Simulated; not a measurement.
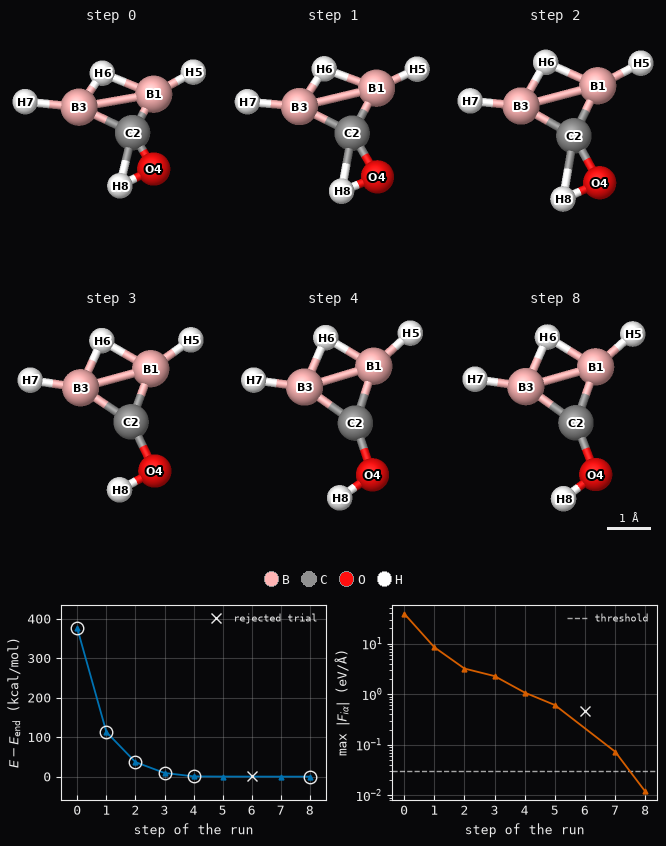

Frames of a relaxation of CH$_{4}$B$_{2}$O, marked on the history of the run. The picture is a ball-and-stick view, seen at a tilt.



All numbers below come from RKS PBE-D4/def2-SVP.

Input file:
```yaml
crystal:
  periodic: [false, false, false]
  atoms:
    - {symbol: B, position_ang: [-0.315916, 0.874160, -0.326124]}
    - {symbol: C, position_ang: [-0.380887, -0.196417, -0.214002]}
    - {symbol: B, position_ang: [0.790724, -0.252293, 0.538969]}
    - {symbol: O, position_ang: [-1.130030, -0.741472, -0.612402]}
    - {symbol: H, position_ang: [-0.739329, 1.800379, -0.728189]}
    - {symbol: H, position_ang: [0.770176, 0.745522, 0.383128]}
    - {symbol: H, position_ang: [1.751080, -0.743930, 1.220006]}
    - {symbol: H, position_ang: [-0.745818, -1.485950, -0.261387]}
basis:
  gaussian: {orbitals: def2-SVP}
hamiltonian: {xc: pbe, dispersion: d4}
relax: {f_tol: 0.03, max_steps: 250}
```

Launched with:
```bash
dft run in.yaml --threads 2 --pin off --events-out ev --progress --plain --max-ram 4352MiB
```

Q: What happens along the run?

A: Over 7 accepted moves (8 points after the start) the energy falls by 375.4 kcal/mol. Largest force component: 39 eV/Å at the start, 0.012 eV/Å at the end. The line search rejected the trial step at point 6 of the run, counted from 0. The largest move after the best rigid fit is that of H8, 0.73 Å. Largest moves by element: H 0.73 Å, O 0.55 Å, B 0.26 Å, C 0.18 Å. Some distances before and after: B1–O4 1.832 → 2.635 Å, C2–H8 1.341 → 1.889 Å, B1–C2 1.078 → 1.458 Å, C2–O4 1.008 → 1.337 Å. Bond angles that change, for instance: H5–B1–H6 127.3° → 105.2°, C2–B3–H6 81.9° → 103.1°, B1–H6–B3 101.4° → 81.1°. From step 0 to 1: O4 moves most (0.19 Å), energy −262.5 kcal/mol. From step 1 to 2: H8 moves most (0.19 Å), energy −76.2 kcal/mol. From step 2 to 3: H5 moves most (0.20 Å), energy −27.4 kcal/mol. From step 3 to 4: H8 moves most (0.20 Å), energy −8.73 kcal/mol. From step 4 to 8: H8 moves most (0.04 Å), energy −0.59 kcal/mol.

Cost: the run behind this (8 atoms in its input) took 11 s on 2 threads of Intel Xeon Platinum 8259CL. The host was shared, and the program was a development build.
